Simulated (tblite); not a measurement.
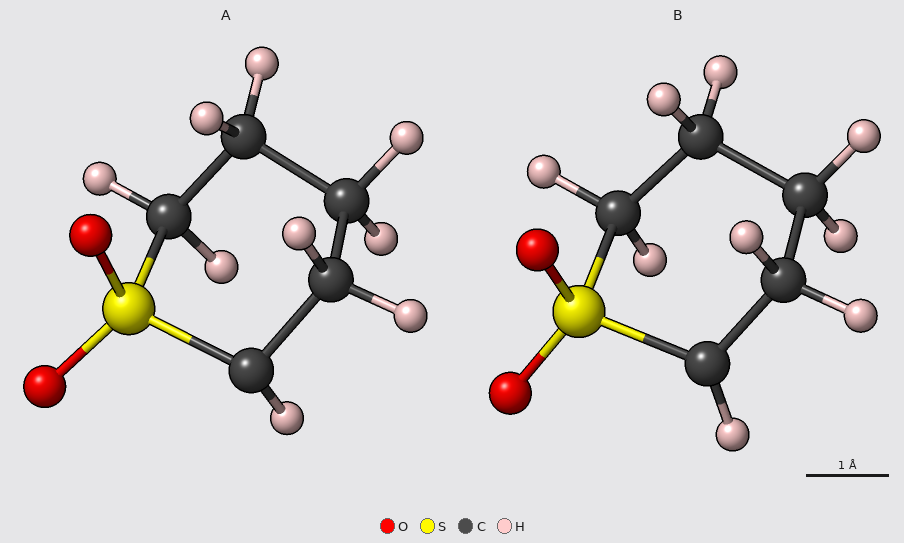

Two geometries of C₅H₉O₂S (multiplicity 2), drawn at one scale. One is the start of a relaxation, the other its converged end. Style: ball-and-stick. Shown from a free direction.

All numbers below come from GFN2-xTB geometry optimisation, gas phase (tblite). 

Question: Which geometry has the lower energy?

Answer: Structure B is the relaxed one. After 53 geometry steps the energy has fallen by 78.4 kJ/mol. The atom that moves furthest after the best rigid fit is an H atom (0.33 Å). By element the largest moves are H 0.33 Å, O 0.21 Å, C 0.17 Å, S 0.06 Å. Near-neighbour distances that change, for instance: O–S 1.508 → 1.438 Å, C–C 1.499 → 1.552 Å, C–C 1.515 → 1.466 Å, C–S 1.796 → 1.842 Å. Bond angles that change, for instance: C–C–H 106.5° → 123.1°, C–C–H 106.4° → 113.5°, S–C–H 109.7° → 116.8°.

Timing: the GFN2-xTB geometry optimisation behind this (17 atoms in its input) took 0.35 s of wall time on one thread of Arm Neoverse V1, with a peak memory of 0.18 GiB. The host was shared, so the time is rough.
